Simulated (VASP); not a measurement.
# 1T-PtS2 monolayer and its bilayer, part 2 of 5

Aim: relax 1T-PtS2 monolayer, place its levels against the vacuum, then find how two sheets stack and bind.

VASP 6.6.1, plane waves and PAW; the level of theory is named at each step.

So far. Step 2 (Relaxing the monolayer): The run ended after 5 ionic steps, 0.080 eV below its first step, once forces and stress met EDIFFG = -0.015. Step 3 (A second relaxation): The start already met the threshold, so nothing moved.

## (4) Vacuum level and density of states

Level of this step: PBE with D3(BJ); plane waves and PAW (Pt, S) (VASP).

A static run writes the electrostatic potential without exchange and correlation (LVHAR), which is flat in the vacuum and gives the level to count from. The dipole correction cancels the field that unlike faces would set up across the vacuum.

Input file INCAR:

```
SYSTEM = PtS2
PREC = Normal
ENCUT = 350
EDIFF = 1E-06
NELM = 120
ISMEAR = 0
SIGMA = 0.03
LREAL = .FALSE.
ALGO = Fast
GGA = PE
IVDW = 12
NBANDS = 17
LASPH = .TRUE.
LORBIT = 11
LWAVE = .FALSE.
LCHARG = .TRUE.
IDIPOL = 3
LDIPOL = .TRUE.
DIPOL = 0.5 0.5 0.5
LVHAR = .TRUE.
LVACPOTAV = .TRUE.
NEDOS = 1500
LELF = .TRUE.
```

Input file POSCAR:

```
PtS2
1.0
    3.5331162050      0.0000000000      0.0000000000
   -1.7665581025      3.0597683881      0.0000000000
    0.0000000000      0.0000000000     22.0000000000
Pt S
1 2
Direct
    0.0000000000      0.0000000000      0.5000000000
    0.3333333333      0.6666666667      0.4434817369
    0.6666666667      0.3333333333      0.5565182631
```

Input file KPOINTS:

```
Automatic mesh
0
Gamma
12 12 1
0 0 0
```

Input file KPOINTS_OPT:

```
Line mode
14
Line-mode
Reciprocal
  0.00000000   0.00000000   0.00000000 GAMMA
  0.50000000   0.00000000   0.00000000 M

  0.50000000   0.00000000   0.00000000 M
  0.33333333   0.33333333   0.00000000 K

  0.33333333   0.33333333   0.00000000 K
  0.00000000   0.00000000   0.00000000 GAMMA
```

PAW data sets: Pt and S (PBE family, release 64).

Command:

```bash
mpirun -np 4 vasp_std
```

Output:

```text
[banner, memory and clock lines left out]
running    4 mpi-ranks, on    1 nodes
 distrk:  each k-point on    4 cores,    1 groups
 distr:  one band on    1 cores,    4 groups

 POSCAR found type information on POSCAR PtS
 POSCAR found :  2 types and       3 ions
 LDA part: xc-table for (Slater+PW92), standard interpolation
|                                                                             |
|           W    W    AA    RRRRR   N    N  II  N    N   GGGG   !!!           |
|           W    W   A  A   R    R  NN   N  II  NN   N  G    G  !!!           |
|           W    W  A    A  R    R  N N  N  II  N N  N  G       !!!           |
|           W WW W  AAAAAA  RRRRR   N  N N  II  N  N N  G  GGG   !            |
|           WW  WW  A    A  R   R   N   NN  II  N   NN  G    G                |
|           W    W  A    A  R    R  N    N  II  N    N   GGGG   !!!           |
|                                                                             |
|     The number of bands has been changed from the values supplied in        |
|     The orbitals not found in the WAVECAR file will be initialized with     |
|     random numbers, which is usually adequate. For correlated               |
|     calculations, however, you should redo the groundstate calculation.     |
|     I found NBANDS = 17. Now, NBANDS = 20.                                  |
|                                                                             |

 POSCAR, INCAR and KPOINTS ok, starting setup
 FFT: planning ... GRIDC
 FFT: planning ... GRID_SOFT
 FFT: planning ... GRID
 WAVECAR not read
 entering main loop
       N       E                     dE             d eps       ncg     rms          rms(c)
DAV:   1     0.142737240637E+03    0.14274E+03   -0.62542E+03   760   0.599E+02
DAV:   2    -0.190088522729E+01   -0.14464E+03   -0.13527E+03  1076   0.145E+02
DAV:   3    -0.165412419912E+02   -0.14640E+02   -0.14499E+02   960   0.552E+01
DAV:   4    -0.168149780603E+02   -0.27374E+00   -0.27345E+00  1028   0.884E+00
DAV:   5    -0.168201650491E+02   -0.51870E-02   -0.51862E-02  1048   0.113E+00    0.177E+01
RMM:   6    -0.156689406219E+02    0.11512E+01   -0.61450E+00   850   0.121E+01    0.108E+01
RMM:   7    -0.154949059653E+02    0.17403E+00   -0.84371E-01   777   0.512E+00    0.440E+00
RMM:   8    -0.154448568631E+02    0.50049E-01   -0.99252E-02   879   0.184E+00    0.524E-01
RMM:   9    -0.154470551694E+02   -0.21983E-02   -0.35946E-02   931   0.880E-01    0.184E-01
RMM:  10    -0.154472578768E+02   -0.20271E-03   -0.39751E-03   994   0.379E-01    0.167E-01
RMM:  11    -0.154474275711E+02   -0.16969E-03   -0.14569E-03  1166   0.186E-01    0.160E-01
RMM:  12    -0.154474717303E+02   -0.44159E-04   -0.17740E-03  1003   0.192E-01    0.160E-01
RMM:  13    -0.154473495095E+02    0.12222E-03   -0.13036E-04   989   0.656E-02    0.126E-01
RMM:  14    -0.154473513286E+02   -0.18191E-05   -0.15448E-05  1040   0.223E-02    0.124E-01
RMM:  15    -0.154473400985E+02    0.11230E-04   -0.62662E-06   940   0.128E-02    0.100E-01
RMM:  16    -0.154473270686E+02    0.13030E-04   -0.13548E-05   971   0.155E-02    0.682E-02
RMM:  17    -0.154473277542E+02   -0.68556E-06   -0.40853E-05  1025   0.239E-02    0.479E-02
RMM:  18    -0.154473299291E+02   -0.21749E-05   -0.34047E-06   876   0.109E-02    0.445E-02
RMM:  19    -0.154473316600E+02   -0.17308E-05   -0.19169E-06   809   0.637E-03    0.487E-02
RMM:  20    -0.154473329889E+02   -0.13290E-05   -0.37769E-07   758   0.356E-03    0.468E-02
RMM:  21    -0.154473334075E+02   -0.41854E-06   -0.11768E-07   727   0.179E-03
|                                                                             |
|           W    W    AA    RRRRR   N    N  II  N    N   GGGG   !!!           |
|           W    W   A  A   R    R  NN   N  II  NN   N  G    G  !!!           |
|           W    W  A    A  R    R  N N  N  II  N N  N  G       !!!           |
|           W WW W  AAAAAA  RRRRR   N  N N  II  N  N N  G  GGG   !            |
|           WW  WW  A    A  R   R   N   NN  II  N   NN  G    G                |
|           W    W  A    A  R    R  N    N  II  N    N   GGGG   !!!           |
|                                                                             |
|     Did not find any points to average over, which means that no vacuum     |
|     field-free region was found. Please increase the size of  your cell     |
|     in the dimension of the dipole correction to obtain accurate            |
|     workfunction values.                                                    |
|                                                                             |

   1 F= -.16279336E+02 E0= -.16279336E+02  d E =-.225811E-11
 Start KPOINTS_OPT (optional k-point list driver)
k-point batch [1-19\42]
       N       E                     dE             ncg
DAV:   1    -0.381198100263E+03   -0.72717E+04      760
DAV:   2    -0.316754212035E+04   -0.27863E+04     1048
DAV:   3    -0.343396688326E+04   -0.26642E+03      948
DAV:   4    -0.343892307102E+04   -0.49562E+01     1040
DAV:   5    -0.343899513034E+04   -0.72059E-01     1052
DAV:   6    -0.343899731047E+04   -0.21801E-02     1080
DAV:   7    -0.343899741405E+04   -0.10358E-03     1088
DAV:   8    -0.343899742040E+04   -0.63420E-05      952
DAV:   9    -0.343899742062E+04   -0.22910E-06      620
[...]
k-point batch [39-42\42]
       N       E                     dE             ncg
DAV:   1     0.783535315043E+04   -0.23247E+03      160
DAV:   2     0.729625913420E+04   -0.53909E+03      200
DAV:   3     0.723470261330E+04   -0.61557E+02      196
DAV:   4     0.723342055885E+04   -0.12821E+01      220
DAV:   5     0.723340174043E+04   -0.18818E-01      248
DAV:   6     0.723340159910E+04   -0.14133E-03      236
DAV:   7     0.723340159339E+04   -0.57165E-05      248
DAV:   8     0.723340159332E+04   -0.66202E-07      164
```

Run time: 22 s. Hardware: 4 MPI ranks of AMD EPYC 7R43, shared host; peak memory 0.53 GiB.

From OUTCAR (step 4):

```text
The static configuration has the point symmetry D_3d.

 Found     19 irreducible k-points:

   k-points           NKPTS =     19   k-points in BZ     NKDIM =     19   number of bands    NBANDS=     20

   NELECT =      22.0000    total number of electrons

 E-fermi :  -3.3919

 k-point     1 :       0.0000    0.0000    0.0000
  band No.  band energies     occupation
    ...
      7      -6.4065      2.00000
      8      -4.3565      2.00000
      9      -4.2361      2.00000
     10      -3.7441      2.00000
     11      -3.7441      2.00000
     12      -0.2553      0.00000
     13      -0.2553      0.00000
     14       1.9163      0.00000
     15       2.2822      0.00000
     16       2.7523      0.00000
    ...

 k-point     2 :       0.0833    0.0000    0.0000
  band No.  band energies     occupation
    ...
      7      -6.4787      2.00000
      8      -4.7304      2.00000
      9      -4.1011      2.00000
     10      -3.6995      2.00000
     11      -3.5902      2.00000
     12      -0.6861      0.00000
     13      -0.3738      0.00000
     14       2.1167      0.00000
     15       2.4469      0.00000
     16       2.9908      0.00000
    ...

 Edisp (eV)   -0.83200

  Total       0.00625     0.00625    -0.09348     0.00000     0.00000    -0.00000
  in kB       0.04210     0.04210    -0.62973     0.00000     0.00000    -0.00000
  external pressure =       -0.18 kB  Pullay stress =        0.00 kB

 POSITION                                       TOTAL-FORCE (eV/Angst)
 -----------------------------------------------------------------------------------
      0.00000      0.00000     11.00000         0.000000      0.000000      0.000000
     -0.00000      2.03985      9.75660        -0.000000      0.000000     -0.001557
      1.76656      1.01992     12.24340         0.000000      0.000000      0.001557
 -----------------------------------------------------------------------------------
    total drift:                                0.000000      0.000000     -0.000000

  FREE ENERGIE OF THE ION-ELECTRON SYSTEM (eV)
  ---------------------------------------------------
  free  energy   TOTEN  =       -16.2793359500 eV

  energy  without entropy=      -16.2793359500  energy(sigma->0) =      -16.27933595

 vacuum level on the upper side and lower side of the slab         2.813         2.813

 total charge
# of ion       s       p       d       tot
------------------------------------------
    1        0.696   0.787   7.970   9.453
    2        1.359   2.281   0.000   3.640
    3        1.359   2.281   0.000   3.640
--------------------------------------------------
tot          3.413   5.349   7.970  16.733

[... 8 parts as in an earlier step ...]

[... 5 further parts left out ...]
```

Numbers from this step:

```yaml
fermi_energy: -3.392 eV
least_gap_on_mesh_and_path: 1.820 eV
least_direct_gap_on_mesh_and_path: 1.939 eV
vacuum_levels: 2.813, 2.813 eV
ionisation_potentials_of_the_upper_and_lower_face: 6.337, 6.337 eV
electron_affinities_of_the_upper_and_lower_face: 4.517, 4.517 eV
```

The electronic bands at the labelled points (eV, zero at the valence-band top; v1 is the highest filled band, c1 the lowest empty one):

```csv
point,v4,v3,v2,v1,c1,c2,c3,c4
Γ,-0.83,-0.71,-0.22,-0.22,3.27,3.27,5.44,5.81
M,-2.12,-1.95,-1.67,-1.44,2.92,3.04,5.56,6.78
K,-2.45,-2.30,-0.69,-0.69,2.20,2.20,6.91,9.01
Γ,-0.83,-0.71,-0.22,-0.22,3.27,3.27,5.44,5.81
```

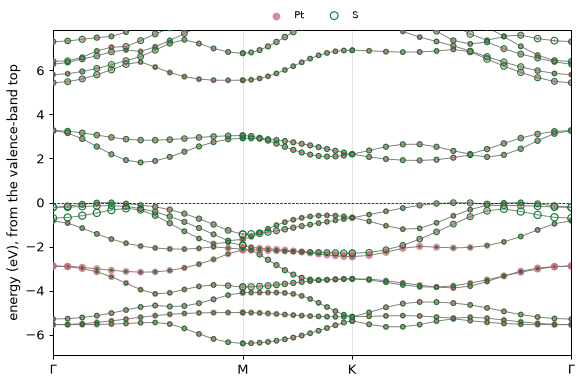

Electronic bands along the path; dots are coloured as in the legend, and their area grows with the weight.

Zero at the Fermi level. The planar average of the electrostatic potential by height:

```csv
height (Å),planar average of the electrostatic potential (eV)
0,6.21
2,6.21
4,6.21
6,6.20
8,6.02
10,-10.5
12,-10.5
14,6.02
16,6.20
18,6.21
20,6.21
```

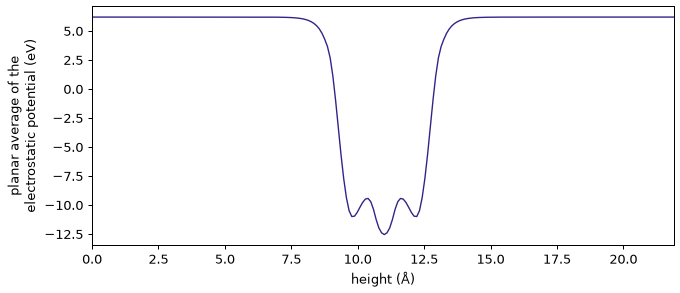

Planar average of the electrostatic potential against height.

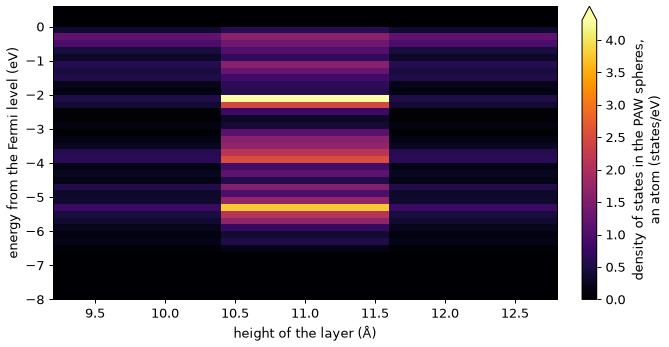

Density of states in the PAW spheres, an atom over height of the layer and energy from the Fermi level.

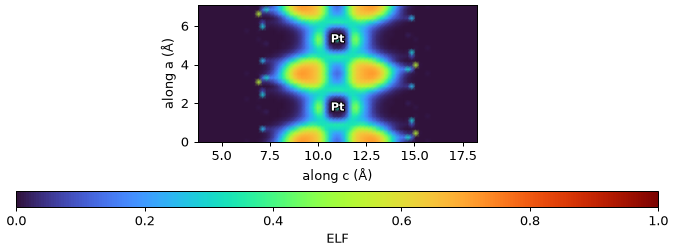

ELF in the ca plane at fractional y = 0.000, with atoms of Pt within 0.2 Å of it. It is the smooth field of the valence electrons, not physical close to the nuclei. The map starts off the cell's origin, so that atoms lie inside it. The far vacuum is left out of the map.

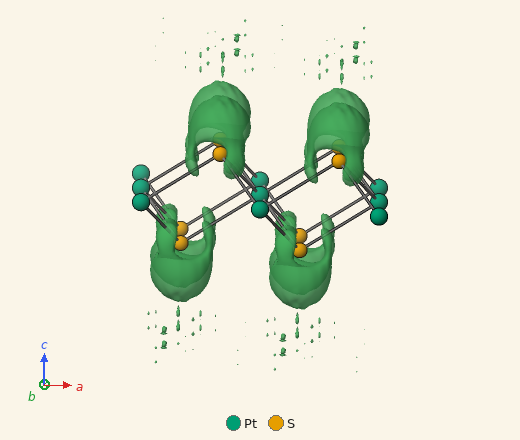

Surface of ELF = 0.85. 2×2×1 cells are drawn.

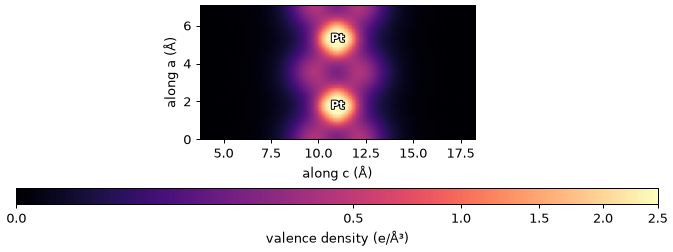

Valence density in the ca plane at fractional y = 0.000, with atoms of Pt within 0.2 Å of it. It is the smooth field of the valence electrons, not physical close to the nuclei. The map starts off the cell's origin, so that atoms lie inside it. The colour scale is stretched toward low values. The far vacuum is left out of the map.

The map of layer states is cut here 0.5 eV above the Fermi level, so it leaves out the states above that.

The vacuum level lies 6.34 eV above the highest filled level at the upper face; both faces agree, as the slab has next to no dipole.

The program found no field-free point at its default tolerance, but its printed level agrees with the flat part of the planar average.

## (5) The slab in a field, field -0.1

A field across the slab, with the atoms held, gives the electronic response: the dipole changes linearly with the field, and the energy has a linear term from the slab's own dipole and a quadratic one from its polarisability.

Edit INCAR of step 4 so:

```diff
@@ -15,3 +15,4 @@
 LWAVE = .FALSE.
-LCHARG = .TRUE.
+LCHARG = .FALSE.
+KPAR = 4
 IDIPOL = 3
@@ -19,5 +20,2 @@
 DIPOL = 0.5 0.5 0.5
-LVHAR = .TRUE.
-LVACPOTAV = .TRUE.
-NEDOS = 1500
-LELF = .TRUE.
+EFIELD = -0.1
```

POSCAR is that of step 4.

KPOINTS is that of step 4.

Command:

```bash
mpirun -np 4 vasp_std
```

Output:

```text
[... set-up lines as in an earlier step ...]
 entering main loop
       N       E                     dE             d eps       ncg     rms          rms(c)
DAV:   1     0.147683712277E+03    0.14768E+03   -0.63570E+03   654   0.703E+02
DAV:   2    -0.135019411501E+01   -0.14903E+03   -0.14082E+03   907   0.164E+02
DAV:   3    -0.165408603392E+02   -0.15191E+02   -0.15070E+02   835   0.642E+01
DAV:   4    -0.168231021175E+02   -0.28224E+00   -0.28177E+00   866   0.102E+01
DAV:   5    -0.168296462348E+02   -0.65441E-02   -0.65393E-02   931   0.146E+00    0.177E+01
RMM:   6    -0.156530688426E+02    0.11766E+01   -0.68145E+00   714   0.147E+01    0.107E+01
RMM:   7    -0.154896110837E+02    0.16346E+00   -0.89708E-01   676   0.626E+00    0.437E+00
RMM:   8    -0.154462609760E+02    0.43350E-01   -0.10230E-01   781   0.215E+00    0.583E-01
RMM:   9    -0.154486957027E+02   -0.24347E-02   -0.43521E-02   790   0.111E+00    0.207E-01
RMM:  10    -0.154483757626E+02    0.31994E-03   -0.58785E-03   830   0.516E-01    0.144E-01
RMM:  11    -0.154484580664E+02   -0.82304E-04   -0.13387E-03   848   0.253E-01    0.930E-02
RMM:  12    -0.154485817983E+02   -0.12373E-03   -0.31921E-04   813   0.128E-01    0.188E-02
RMM:  13    -0.154486072088E+02   -0.25410E-04   -0.10846E-04   928   0.641E-02    0.167E-02
RMM:  14    -0.154486106456E+02   -0.34368E-05   -0.10517E-05   764   0.169E-02    0.161E-02
RMM:  15    -0.154486227402E+02   -0.12095E-04   -0.17672E-06   588   0.873E-03    0.866E-03
RMM:  16    -0.154486460607E+02   -0.23321E-04   -0.29711E-06   634   0.790E-03    0.618E-03
RMM:  17    -0.154486604371E+02   -0.14376E-04   -0.19897E-06   625   0.556E-03    0.489E-03
RMM:  18    -0.154486637442E+02   -0.33071E-05   -0.41756E-07   548   0.341E-03    0.191E-03
RMM:  19    -0.154486676233E+02   -0.38791E-05   -0.81458E-07   598   0.437E-03    0.356E-03
RMM:  20    -0.154486678665E+02   -0.24321E-06   -0.13542E-07   491   0.235E-03
   1 F= -.16280670E+02 E0= -.16280670E+02  d E =-.812107E-12
```

It took 12 s on 4 MPI ranks; peak memory 0.66 GiB; 44 s of CPU time.

OUTCAR, selected parts (step 5):

```text
   NELECT =      22.0000    total number of electrons

 dipolmoment           0.000000      0.000000     -0.026641 electrons x Angstroem

 E-fermi :  -3.3880

 k-point     1 :       0.0000    0.0000    0.0000
  band No.  band energies     occupation
    ...
      7      -6.4071      2.00000
      8      -4.3580      2.00000
      9      -4.2339      2.00000
     10      -3.7433      2.00000
     11      -3.7433      2.00000
     12      -0.2551      0.00000
     13      -0.2551      0.00000
     14       1.8426      0.00000
     15       2.3037      0.00000
     16       2.6020      0.00000
    ...

 Edisp (eV)   -0.83200

  Total       0.01890     0.01890    -0.08706     0.00000     0.00000     0.00000
  in kB       0.12733     0.12733    -0.58649     0.00000     0.00000     0.00000
  external pressure =       -0.11 kB  Pullay stress =        0.00 kB

 POSITION                                       TOTAL-FORCE (eV/Angst)
 -----------------------------------------------------------------------------------
      0.00000      0.00000     11.00000         0.000000     -0.000000      0.001231
     -0.00000      2.03985      9.75660         0.000000      0.000000     -0.002600
      1.76656      1.01992     12.24340        -0.000000     -0.000000      0.001369
 -----------------------------------------------------------------------------------
    total drift:                               -0.000000     -0.000000     -0.000433

  FREE ENERGIE OF THE ION-ELECTRON SYSTEM (eV)
  ---------------------------------------------------
  free  energy   TOTEN  =       -16.2806704090 eV

  energy  without entropy=      -16.2806704090  energy(sigma->0) =      -16.28067041

 vacuum level on the upper side and lower side of the slab         3.453         1.779

[... 8 parts as in an earlier step ...]

[... 9 further parts left out ...]
```

This step gave:

* electronic cycles: 20
* Fermi energy: -3.388 eV
* dipole moment: 0, 0, -0.02664 e·Å

VASP counts the dipole in electrons times Å, so a positive number points the physical dipole along −c. A positive EFIELD is likewise a physical field along −c.

Energy at zero smearing: -16.28067 eV.

## (6) The slab in a field, field 0.1

Edit INCAR of step 5 so:

```diff
@@ -20,2 +20,2 @@
 DIPOL = 0.5 0.5 0.5
-EFIELD = -0.1
+EFIELD = 0.1
```

POSCAR is that of step 5.

KPOINTS is that of step 5.

Command:

```bash
mpirun -np 4 vasp_std
```

Output:

```text
[... set-up lines as in an earlier step ...]
 entering main loop
       N       E                     dE             d eps       ncg     rms          rms(c)
DAV:   1     0.147822022459E+03    0.14782E+03   -0.63547E+03   654   0.703E+02
DAV:   2    -0.228766395585E+01   -0.15011E+03   -0.14223E+03   939   0.164E+02
DAV:   3    -0.165742972313E+02   -0.14287E+02   -0.14179E+02   848   0.629E+01
DAV:   4    -0.168247421696E+02   -0.25044E+00   -0.25012E+00   867   0.961E+00
[...]
RMM:  19    -0.154486666070E+02   -0.34345E-05   -0.41661E-07   571   0.322E-03    0.855E-04
RMM:  20    -0.154486680508E+02   -0.14438E-05   -0.15260E-07   388   0.155E-03    0.323E-04
RMM:  21    -0.154486681362E+02   -0.85356E-07   -0.70949E-08   360   0.148E-03
   1 F= -.16280671E+02 E0= -.16280671E+02  d E =-.904283E-12
```

Wall time 13 s (4 MPI ranks); peak memory 0.67 GiB; 47 s of CPU time.

Parts of OUTCAR (step 6):

```text
 Edisp (eV)   -0.83200

  Total       0.01618     0.01618    -0.09065    -0.00000     0.00000     0.00000
  in kB       0.10903     0.10903    -0.61069    -0.00000     0.00000     0.00000
  external pressure =       -0.13 kB  Pullay stress =        0.00 kB

 POSITION                                       TOTAL-FORCE (eV/Angst)
 -----------------------------------------------------------------------------------
      0.00000      0.00000     11.00000        -0.000000      0.000000     -0.001080
     -0.00000      2.03985      9.75660         0.000000     -0.000000     -0.001263
      1.76656      1.01992     12.24340        -0.000000     -0.000000      0.002342
 -----------------------------------------------------------------------------------
    total drift:                                0.000000      0.000000      0.000469

  FREE ENERGIE OF THE ION-ELECTRON SYSTEM (eV)
  ---------------------------------------------------
  free  energy   TOTEN  =       -16.2806706787 eV

  energy  without entropy=      -16.2806706787  energy(sigma->0) =      -16.28067068

[... 2 parts as in an earlier step ...]

[... 1 further part left out ...]
[key lines of the parts left out:]
E-fermi :  -3.3882
```

Numbers from this step:

| Item | Value |
| --- | --- |
| electronic cycles | 21 |
| dipole moment | 0, 0, 0.02663 e·Å |
| least direct gap on the k-mesh | 1.987 eV |

Energy at zero smearing: -16.28067 eV.

(Part 2 of 5 ends here.)

[Lines on the potential files, build, host, timing and source positions are cut from VASP's logs without a mark.]

[Logs are printed without paths, hosts, clocks, repeated set-up lines and the standing remarks that a program may print on its own settings, such as how far it seeks lower states.]

[Hosts, paths, dates, database ids (printed as entryN), source tags and the programs' standing remarks are cut or masked in the printed files.]

[Runs that stopped without an error message from VASP are left out.]

[In band tables of VASP the shares of atoms and orbitals are scaled to a sum of 1 inside the atoms' spheres.]
